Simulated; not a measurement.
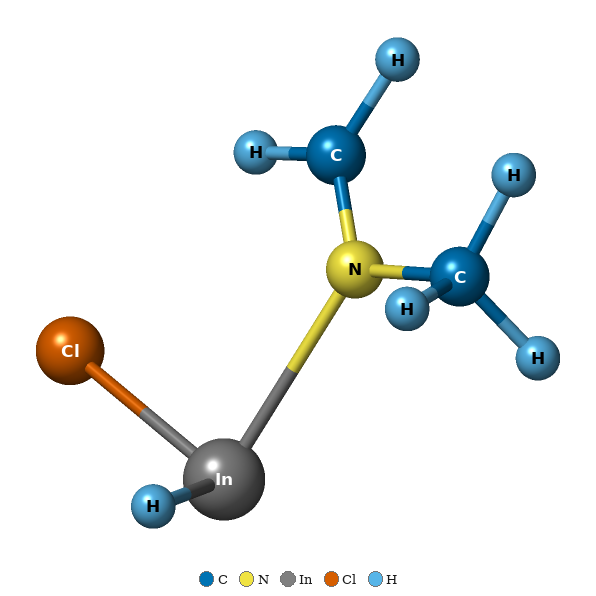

State: neutral, doublet. Sticks follow a distance rule. Harmonic vibrations computed with UKS PBE0-D4/def2-TZVP, core potentials on In at a stationary point of the same level.

How many imaginary frequencies does it have?

Answer. A minimum: no imaginary frequency, and the lowest mode lies at 44 cm⁻¹.

List the wavenumbers.

Answer. 27 modes: 44, 110, 152, 159, 198, 237, 307, 390, 445, 508, 705, 992, 1107, 1122, 1147, 1269, 1435, 1468, 1470, 1499, 1605, 1758, 3037, 3066, 3122, 3128, 3191 cm⁻¹.

A run of the PBE0-D4/def2-TZVP vibrational analysis behind this (11 atoms in its input) took 79 s (wall time) on one NVIDIA H100 GPU, with 2 threads of AMD EPYC 7R13. The host and GPU were shared, and the program was a development build.
